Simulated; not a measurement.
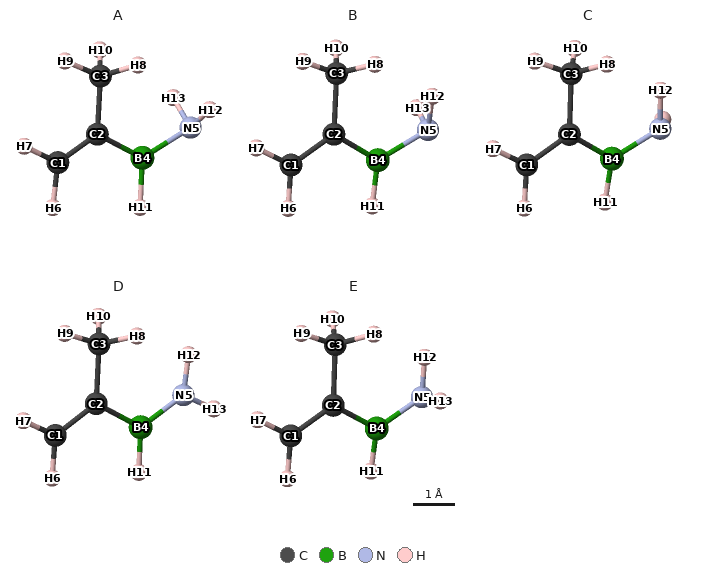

5 geometries from one relaxation of C3H8BN, in shuffled order. The picture is a ball-and-stick view, seen at a tilt.

The run prepares the start of a later molecular dynamics calculation, from a guessed geometry.

Computed with RKS B3LYP-D4/STO-3G. (no spin polarisation; force threshold 0.02 eV/Å; at most 40 steps)

**Put them in the order of the run, from the start to the converged end.**

A, B, C, E, D. They are steps 0, 3, 5, 7, 15, at +2.313 eV, +1.398 eV, +0.706 eV, +0.184 eV relative to the last. The largest move after the best rigid fit is that of H13, 1.41 Å. By element the largest moves are H 1.41 Å, N 0.21 Å, C 0.16 Å, B 0.06 Å. Near-neighbour distances that change, for instance: B4–N5 1.497 → 1.389 Å, B4–H11 1.244 → 1.172 Å, C2–C3 1.474 → 1.543 Å, C3–H9 1.168 → 1.100 Å. Among the angles between lasting bonds that change: B4–N5–H13 102.4° → 123.9°, B4–N5–H12 106.4° → 124.0°, C2–B4–N5 125.9° → 121.0°. The energy falls by 2.313 eV in 13 accepted moves (15 points after the start). Largest force component: 5.3 eV/Å at the start, 0.0099 eV/Å at the end. The line search rejected the trial steps at points 9, 12 of the run, counted from 0. Cost: 52 s on 1 thread of Arm Neoverse N1, with other jobs on the host, peak memory 0.13 GiB.

Limits of the set-up: STO-3G is a minimal basis, so the numbers are rough.
